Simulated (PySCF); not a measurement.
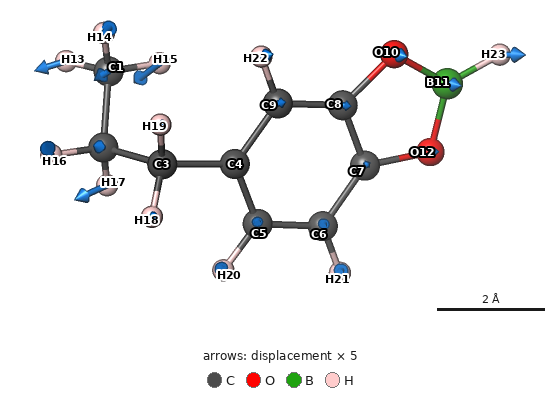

A relaxation of C9H11BO2. The starting structure is drawn; blue arrows show the displacements, magnified 5 times. The two geometries are superimposed by the best rigid fit.

The picture is a ball-and-stick view, seen at a tilt.

The start comes from GFN2-xTB.

The calculation used PBE0-D3(BJ)/def2-SVP geometry optimisation, gas phase (PySCF). 

Q: Atoms of which element are displaced furthest, and by how much?

A: Hydrogen: up to 0.20 Å, against 0.08 Å for carbon.

Q: What did the optimiser do to the structure, and how much energy did it gain?

A: The largest move after the best rigid fit is that of an H atom, 0.20 Å. By element the largest moves are H 0.20 Å, C 0.08 Å, O 0.07 Å, B 0.07 Å. Some distances before and after: B–H 1.158 → 1.195 Å, C–H 1.088 → 1.103 Å, C–C 1.391 → 1.404 Å, B–O 1.373 → 1.379 Å. Among the angles between lasting bonds that change: C–C–C 111.2° → 113.5°. The energy falls by 1.82 kcal/mol in 8 geometry steps. Largest force component: 0.87 eV/Å at the start, 0.018 eV/Å at the end. The forces were under the threshold at step 4 (counted from 0), but the run went on from there.

Timing: the PBE0-D3(BJ)/def2-SVP geometry optimisation behind this (23 atoms in its input) needed 6.8 min of wall time on one thread (processor not recorded).
